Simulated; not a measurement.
# Thickness series of a ZrN/WSe2/HfN junction, part 6 of 6

Aim: the conductance of ZrN/WSe2/HfN junctions as the barrier thickens. The lower electrode is ZrN rock salt(111), the upper one HfN rock salt(111); the barrier is WSe2 2H layers (two layers in the relaxed core). In the first transport cell, after relaxation, the nearest pair of electrode and barrier is Zr–Se at 2.71 Å, along the normal, at the lower face and Hf–Se at 2.67 Å, along the normal, at the upper one. All share a net of side 3.253 Å, which strains the lower electrode by +0.0 %, the upper one by +1.6 % and the barrier by -1.4 %, against typed lattice constants near PBE's. The first steps treat the bulk electrodes alone.

PBE+D3(BJ) DFT, plane waves, PAW files (the session's first sound run).

So far, transmission at the Fermi level (a spin, zone mean): step 5 (transmission over a wide range of energy) 0.0986; step 6 (conductance, 36 atoms) 0.101; step 7 (conductance on a fine mesh, atomic planes in the barrier 12, gap between the …) 8.0e-4; step 9 (the same cell, other settings) 0.0986. Also channels of the lower lead: step 5 1.38; step 6 1.37; step 9 1.38.

**10. A repeat with changed settings**

This step: PBE DFT, plane waves, PAW files; ballistic transmission by layer matching between semi-infinite leads; changed: scf.occupations.method = "methfessel_paxton", scf.occupations.width = 0.001, hamiltonian.hubbard = {"sites": [{"species": "Hf", "l": "d", "u_eff": 5.0}], "double_counting": "amf"}.

This run repeats an earlier one, its twin (the conductance run, 6 atomic planes between the electrodes), with four settings changed (scf.occupations.method, scf.occupations.width, hamiltonian.hubbard.sites, hamiltonian.hubbard.double_counting; files written aside). It is meant to test how the run responds to these settings. Where the input is shown as a difference, that is against the step before, not the twin.

The input, input.yaml:

```yaml
crystal:
  lattice:
    - [3.253, 0.0, 0.0]
    - [-1.6265, 2.8171806385, 0.0]
    - [0.0, 0.0, 65.0411188461]
  atoms:
    - { symbol: Zr, position: [0.33333333, 0.66666667, 0.1076242249] }
    - { symbol: "N", position: [0.66666667, 0.33333333, 0.1277045358] }
    - { symbol: Zr, position: [0.0, 0.0, 0.1477848467] }
    - { symbol: "N", position: [0.33333333, 0.66666667, 0.1678651577] }
    - { symbol: Zr, position: [0.66666667, 0.33333333, 0.1879454686] }
    - { symbol: "N", position: [0.0, 0.0, 0.2080257795] }
    - { symbol: Zr, position: [0.33333333, 0.66666667, 0.2281060904] }
    - { symbol: "N", position: [0.66666667, 0.33333333, 0.2481864014] }
    - { symbol: Zr, position: [0.0, 0.0, 0.2682667123] }
    - { symbol: "N", position: [0.33333333, 0.66666667, 0.2883470232] }
    - { symbol: Zr, position: [0.66666667, 0.33333333, 0.3084273342] }
    - { symbol: "N", position: [0.0, 0.0, 0.3285076451] }
    - { symbol: Zr, position: [0.33333333, 0.66666667, 0.348587956] }
    - { symbol: "N", position: [0.66666667, 0.33333333, 0.368668267] }
    - { symbol: Zr, position: [0.0, 0.0, 0.3851184511] }
    - { symbol: Se, position: [0.0, 0.0, 0.4268245165] }
    - { symbol: W, position: [0.66666667, 0.33333333, 0.453252319] }
    - { symbol: Se, position: [0.0, 0.0, 0.4793276355] }
    - { symbol: Se, position: [0.66666667, 0.33333333, 0.5257292462] }
    - { symbol: W, position: [0.0, 0.0, 0.5518127172] }
    - { symbol: Se, position: [0.66666667, 0.33333333, 0.5782042375] }
    - { symbol: Hf, position: [0.66666667, 0.33333333, 0.6193063461] }
    - { symbol: "N", position: [0.0, 0.0, 0.6357459487] }
    - { symbol: Hf, position: [0.33333333, 0.66666667, 0.6554867046] }
    - { symbol: "N", position: [0.66666667, 0.33333333, 0.6752274604] }
    - { symbol: Hf, position: [0.0, 0.0, 0.6949682163] }
    - { symbol: "N", position: [0.33333333, 0.66666667, 0.7147089722] }
    - { symbol: Hf, position: [0.66666667, 0.33333333, 0.7344497281] }
    - { symbol: "N", position: [0.0, 0.0, 0.754190484] }
    - { symbol: Hf, position: [0.33333333, 0.66666667, 0.7739312399] }
    - { symbol: "N", position: [0.66666667, 0.33333333, 0.7936719957] }
    - { symbol: Hf, position: [0.0, 0.0, 0.8134127516] }
    - { symbol: "N", position: [0.33333333, 0.66666667, 0.8331535075] }
    - { symbol: Hf, position: [0.66666667, 0.33333333, 0.8528942634] }
    - { symbol: "N", position: [0.0, 0.0, 0.8726350193] }
    - { symbol: Hf, position: [0.33333333, 0.66666667, 0.8923757751] }
kpoints:
  mp_grid: { grid: [12, 12, 1] }
scf:
  occupations: { method: methfessel_paxton, width: 0.001 }
  max_iter: 150
hamiltonian:
  xc: pbe
  hubbard: { sites: [{ species: Hf, l: d, u_eff: 5.0 }], double_counting: amf }
output:
  transmission:
    kmesh: [30, 30]
    e_range: [-0.26, 0.27]
    de: 0.0375
    leads: [[6, 8], [28, 30]]
```

Run with:

```
$ dft run input.yaml --threads 4 --pin off --max-ram 10240MiB --backend cpu --events-out ev --progress --plain --runs-dir out
```

Numbers of over 12 decimals in the logs are rounded to 6 here.

What it wrote:

```text
Zr: projections on atomic orbitals take those of the free atom [Ar 3d10] 4s2 4p6 4d2 5s2, of charge +0.00 (hamiltonian.pseudopotentials.projection_atoms); the dataset's partial waves leave at most 4.4e-6 of an orbital's norm unspanned inside its sphere
N: projections on atomic orbitals take those of the free atom [He] 2s2 2p3, of charge +0.00 (hamiltonian.pseudopotentials.projection_atoms); the dataset's partial waves leave at most 9.3e-9 of an orbital's norm unspanned inside its sphere
Se: projections on atomic orbitals take those of the free atom [Ar] 3d10 4s2 4p4, of charge +0.00 (hamiltonian.pseudopotentials.projection_atoms); the dataset's partial waves leave at most 2.3e-6 of an orbital's norm unspanned inside its sphere
W: projections on atomic orbitals take those of the free atom [Kr 4d10 4f14] 5s2 5p6 5d4 6s2, of charge +0.00 (hamiltonian.pseudopotentials.projection_atoms); the dataset's partial waves leave at most 6.5e-5 of an orbital's norm unspanned inside its sphere
Hf: projections on atomic orbitals take those of the free atom [Kr 4d10] 4f14 5s2 5p6 5d2 6s2, of charge +0.00 (hamiltonian.pseudopotentials.projection_atoms); the dataset's partial waves leave at most 4.9e-5 of an orbital's norm unspanned inside its sphere
Engine: dft, aarch64-unknown-linux-gnu
Pseudopotentials: kind: paw
Pseudopotential: Zr, paw, valence charge 12, recommended cutoff 420 eV (normal), Zr.paw
Pseudopotential: N, paw, valence charge 5, recommended cutoff 420 eV (normal), N.paw
Pseudopotential: Se, paw, valence charge 16, recommended cutoff 420 eV (normal), Se.paw
Pseudopotential: W, paw, valence charge 14, recommended cutoff 420 eV (normal), W.paw
Pseudopotential: Hf, paw, valence charge 26, recommended cutoff 420 eV (normal), Hf.paw
Functional definition: PBE
  parameter kappa = 0.804
  parameter beta = 0.066725
  exchange = pbe_x(kappa = kappa, mu = beta*pi^2/3)
  correlation = pbe_c(beta = beta)
Crystal: 36 atoms, lattice volume = 596.056 Å³
Basis set: ecut = 420 eV, 11869 PW (Γ)
Bands: 280, of which v1, the nominal top of the filled ones, is band 233 counted from 1 (232 counted from 0)
Symmetry: 6 space group operations
Space group: P3m1 (ITA 156), of the structure as read, at distance tolerance 8.4e-5 Å
k-points: 19 of 144 (time reversal used)
Non-local potential: Zr, projectors of the file, l = 0: 3, l = 1: 2, l = 2: 2, l = 3: 2
Non-local potential: N, projectors of the file, l = 0: 2, l = 1: 2, l = 2: 1
Non-local potential: Se, projectors of the file, l = 0: 2, l = 1: 2, l = 2: 3, l = 3: 1
Non-local potential: W, projectors of the file, l = 0: 3, l = 1: 2, l = 2: 2, l = 3: 1
Non-local potential: Hf, projectors of the file, l = 0: 3, l = 1: 2, l = 2: 2, l = 3: 3
PAW form: soft (Blöchl's): semilocal exchange-correlation on the pseudo side does not see the compensation charge
[...]
SCF iter   6: F=—  HF=-207472.289361 eV  |F-HF|=—  |Δ(HF+E_count)|=    1.54e0  S|Δr|=    0.00e0  Δρ=2.10e-1  dr2=9.95e4  ethr=3.10e-3  ⟨swp⟩=11.6  Hψ=19005  notcnv=1  defer=767
SCF iter   7: F=—  HF=-207316.029671 eV  |F-HF|=—  |Δ(HF+E_count)|=    1.56e2  S|Δr|=    0.00e0  Δρ=4.71e-2  dr2=6.10e1  ethr=3.10e-3  ⟨swp⟩=6.1  Hψ=12204  notcnv=0  defer=707
SCF iter   8: F=—  HF=-207314.585087 eV  |F-HF|=—  |Δ(HF+E_count)|=    1.44e0  S|Δr|=    0.00e0  Δρ=3.62e-2  dr2=5.26e1  ethr=3.10e-3  ⟨swp⟩=4.1  Hψ=7392  notcnv=0  defer=782
SCF iter   9: F=—  HF=-207312.490544 eV  |F-HF|=—  |Δ(HF+E_count)|=    2.09e0  S|Δr|=    0.00e0  Δρ=2.65e-2  dr2=5.98e1  ethr=3.10e-3  ⟨swp⟩=5.2  Hψ=7549  notcnv=0  defer=781
SCF iter  10: F=—  HF=-207361.794983 eV  |F-HF|=—  |Δ(HF+E_count)|=    4.93e1  S|Δr|=    0.00e0  Δρ=1.15e-1  dr2=2.67e4  ethr=3.10e-3  ⟨swp⟩=8.8  Hψ=16154  notcnv=0  defer=745  recentre
[...]
SCF iter 141: F=—  HF=-207310.726777 eV  |F-HF|=—  |Δ(HF+E_count)|=   7.95e-6  S|Δr|=    0.00e0  Δρ=4.84e-5  dr2=2.94e-4  ethr=2.19e-8  ⟨swp⟩=1.0  Hψ=4551  notcnv=0  defer=769
SCF iter 142: F=—  HF=-207310.726791 eV  |F-HF|=—  |Δ(HF+E_count)|=   1.40e-5  S|Δr|=    0.00e0  Δρ=4.62e-5  dr2=2.43e-4  ethr=2.19e-8  ⟨swp⟩=1.1  Hψ=4794  notcnv=0  defer=769
SCF iter 143: F=—  HF=-207310.726776 eV  |F-HF|=—  |Δ(HF+E_count)|=   1.46e-5  S|Δr|=    0.00e0  Δρ=4.41e-5  dr2=2.83e-4  ethr=2.19e-8  ⟨swp⟩=1.2  Hψ=4575  notcnv=0  defer=769
SCF iter 144: F=—  HF=-207310.726779 eV  |F-HF|=—  |Δ(HF+E_count)|=   2.89e-6  S|Δr|=    0.00e0  Δρ=4.34e-5  dr2=8.43e-5  ethr=2.19e-8  ⟨swp⟩=1.5  Hψ=4561  notcnv=0  defer=769
SCF iter 145: F=—  HF=-207310.726240 eV  |F-HF|=—  |Δ(HF+E_count)|=   5.39e-4  S|Δr|=    0.00e0  Δρ=4.06e-5  dr2=9.82e-5  ethr=1.81e-8  ⟨swp⟩=1.2  Hψ=5381  notcnv=0  defer=769
SCF iter 146: F=—  HF=-207310.726240 eV  |F-HF|=—  |Δ(HF+E_count)|=   2.56e-7  S|Δr|=    0.00e0  Δρ=3.79e-5  dr2=2.78e-4  ethr=1.81e-8  ⟨swp⟩=1.3  Hψ=4564  notcnv=0  defer=769  recentre
SCF iter 147: F=—  HF=-207310.726240 eV  |F-HF|=—  |Δ(HF+E_count)|=   1.84e-7  S|Δr|=    0.00e0  Δρ=3.38e-5  dr2=9.45e-5  ethr=1.81e-8  ⟨swp⟩=1.5  Hψ=4560  notcnv=0  defer=769
SCF iter 148: F=—  HF=-207310.726241 eV  |F-HF|=—  |Δ(HF+E_count)|=   2.74e-7  S|Δr|=    0.00e0  Δρ=3.54e-5  dr2=2.30e-4  ethr=1.81e-8  ⟨swp⟩=16.7  Hψ=31606  notcnv=0  recentre
SCF iter 149: F=—  HF=-207310.726240 eV  |F-HF|=—  |Δ(HF+E_count)|=   1.74e-7  S|Δr|=    0.00e0  Δρ=3.18e-5  dr2=7.20e-5  ethr=1.81e-8  ⟨swp⟩=2.1  Hψ=10898  notcnv=0
SCF iter 150: F=—  HF=-207310.726240 eV  |F-HF|=—  |Δ(HF+E_count)|=   3.30e-7  S|Δr|=    0.00e0  Δρ=3.02e-5  dr2=2.99e-5  ethr=1.55e-8  ⟨swp⟩=2.2  Hψ=10687  notcnv=0
Occupation matrices written to <dir>
Error: did not converge after 150 iterations: dr2 = 2.99e-5 (threshold 1.00e-7), under the density mixer `msr1`, which `scf.mixing.algorithm: auto` chose by the deck's other keys (type `scf.mixing.algorithm: msr1` to keep it); raise `scf.max_iter`, which need not help a stalled SCF, or adjust the mixing (`scf.mixing`) or, under a smearing, its width (`scf.occupations.width`, in either direction: another width is another result); this SCF holds its density and magnetisation to the symmetry operations that it keeps, and cannot end on a state that breaks one of them: if the state sought breaks one, re-run with `crystal.symmetry.detect: [rest of the remark cut]
```

It took 27 min on 4 threads of Arm Neoverse V1, shared host; peak memory 6 GiB.

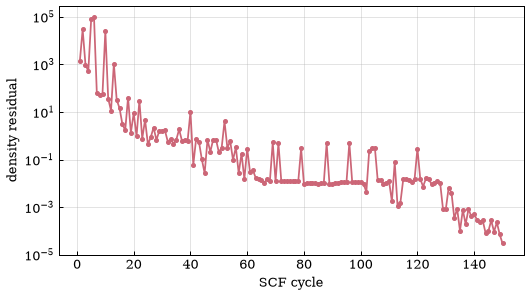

Residual by cycle in this run.

No converged result was reached; the numbers in the log don't describe the system.

After 150 cycles the residual stands at 3.0e-5, still falling. The cap of 150 cycles in the input ended the loop.

The program's message: “Error: did not converge after 150 iterations: dr2 = 2.99e-5 (threshold 1.00e-7), under the density mixer `msr1`, which `scf.mixing.algorithm: auto` chose by the deck's other keys (type `scf.mixing.alg …”

**11. Results**

* 1/G at 15.2 Å gap: 0.0118 Ω um²
* 1/G at 28.1 Å gap: 1.50 Ω um²

**Reading.** Two thicknesses are at hand, so there is no fit; between them it falls as exp(−βd) with β = 0.38 Å⁻¹. At the Fermi level the layers of the barrier in the wide-window run (6 planes) hold from 0.090 to 0.48 states an eV and atom: none is empty there, through tails of the electrodes' states or through bands of its own. The program's largest error estimate on these conductances is 50 %, from the leads' potential steps, in the run that gave 8.5e13 S/m². In 2 of these 2 runs a lead's potential steps by more than 25 meV, which the program flags as too much. No spin-orbit coupling, phonons, disorder or image charges enter; the interfaces are ordered, one cell wide and lattice-matched by strain. Semilocal gaps are too small, which can bring a band edge of the barrier nearer to the Fermi level than it is.

[Logs are printed without paths, hosts, clocks, repeated set-up lines and the standing remarks that a program may print on its own settings, such as how far it seeks lower states.]

[Hosts, paths, dates, database ids (printed as entryN), source tags and the programs' standing remarks are cut or masked in the printed files.]
